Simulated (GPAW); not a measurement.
# WTeS: electron bands

A single layer of WTeS with a hexagonal cell, 3.4 Å from its lowest to its highest nuclei; a = 3.288 Å in the plane. The bands below were calculated in GPAW with the LDA functional (a plane-wave cutoff of 450 eV). Dots are the computed points. Zero is the top of the valence band.

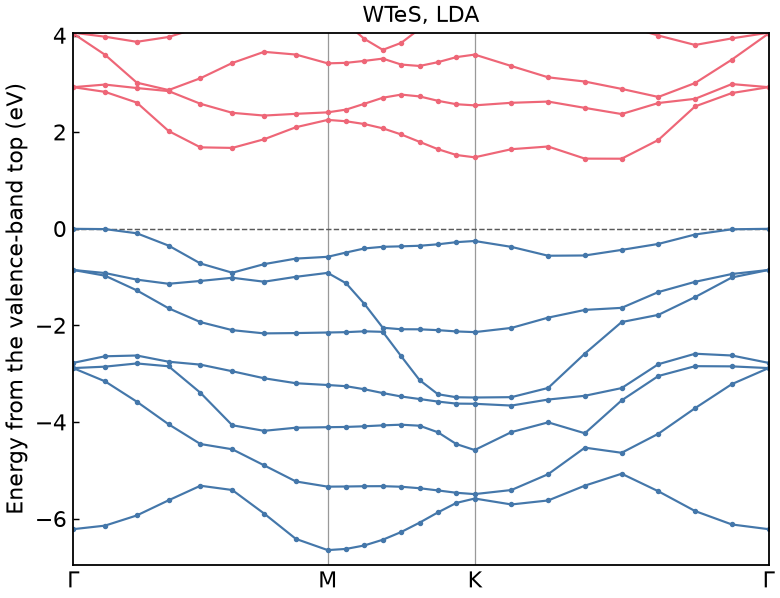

On the lines shown, the highest filled state is at Γ, the lowest empty one between K and Γ (about 50 % of the way from K). That makes an indirect gap of 1.45 eV. Vertical transitions start at 1.73 eV, at K. The uppermost set of filled bands, seven in number, spans 6.6 eV on these lines. Gaps from LDA tend to fall short of measured ones, often by a third or more. Spin–orbit coupling is left out.

Measured cost of this study's runs, whether or not they are used above (GPAW, LDA, TeWS, 3 atoms, cutoff 450 eV), all on 12 MPI ranks of Arm Neoverse V2, shared host:

| run | k-mesh | wall time |
| --- | --- | --- |
| SCF | 12×12×1 | 5.3 s |
| bands | – | 5 s |

Each time is that of one step. Some steps read the files of earlier runs, which need not all be listed here.
